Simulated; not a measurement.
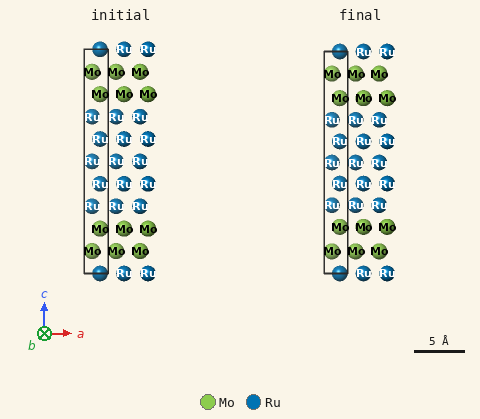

The structure of crystalline Mo2Ru3 (a generated structure, set up in P-6m2) (coarse preliminary run) before (left) and after (right) a relaxation, at one scale.

A spheres-only model of the cell of the calculation, repeated 3 × 1 × 1 with one cell outlined, seen along the b axis.

Method: DFT PBE, scalar-relativistic, plane waves, PAW.

Input
```yaml
crystal:
  lattice:
    - [2.79027523, 0.0, 0.0]
    - [-1.39513761, 2.41644923, 0.0]
    - [0.0, 0.0, 22.57067606]
  atoms:
    - { symbol: Mo, position: [0.33333333, 0.66666667, 0.9] }
    - { symbol: Mo, position: [0.33333333, 0.66666667, 0.1] }
    - { symbol: Mo, position: [0.66666667, 0.33333333, 0.2] }
    - { symbol: Mo, position: [0.66666667, 0.33333333, 0.8] }
    - { symbol: Ru, position: [0.33333333, 0.66666667, 0.3] }
    - { symbol: Ru, position: [0.33333333, 0.66666667, 0.5] }
    - { symbol: Ru, position: [0.33333333, 0.66666667, 0.7] }
    - { symbol: Ru, position: [0.66666667, 0.33333333, 0.0] }
    - { symbol: Ru, position: [0.66666667, 0.33333333, 0.4] }
    - { symbol: Ru, position: [0.66666667, 0.33333333, 0.6] }
basis:
  ecutwfc: 420
kpoints:
  mp_grid: { grid: [6, 6, 1] }
hamiltonian:
  xc: pbe
scf:
  occupations: { method: gaussian, width: 0.1 }
  lower_state_search: "off"
output:
  forces: true
  stress: true
  eigenvalues: true
relax:
  adjacent_minimum: "off"
  f_tol: 0.04
  max_steps: 70
  cell: { stress_tol: 0.4 }
```

Launched with:
```bash
dft run input.yaml --threads 4 --pin off --max-ram 8192MiB --backend cpu --events-out ev --progress --plain --runs-dir out
```

> What changed between the two?

After 4 accepted moves (5 points after the start) the energy has fallen by 76.7 meV per atom. The largest force component goes from 2.1 to 0.017 eV/Å. The pressure goes from −9.36 to 0.01 GPa. At 1 point the geometry stayed and the basis and grid were re-selected for the new cell (energy shift of 0.2 meV per atom at most each time). The largest moves relative to the cell, 0.23 Å, are those of Mo3 and Mo4. Mo4 goes along −c. Largest moves by element: Mo 0.23 Å, Ru 0.17 Å. Cell: a = b 2.790 → 2.752 Å (−1.4 %), c 22.571 → 22.356 Å (−1.0 %). Volume −3.7 %. Some distances before and after: Mo1–Mo4 2.773 → 2.939 Å, Ru6–Ru10 2.773 → 2.648 Å, Mo3–Ru5 2.773 → 2.696 Å, Ru5–Ru9 2.773 → 2.698 Å. The space group stays P-6m2 (No. 187).

Limits of the set-up: the k-point mesh is coarse for a cell with partly filled bands.

Run time: the PBE cell relaxation behind this (10 atoms in its input) took 31 s on 4 threads of Arm Neoverse N1, with a peak memory of 0.61 GiB. The host was shared with other jobs. The program was a development build.
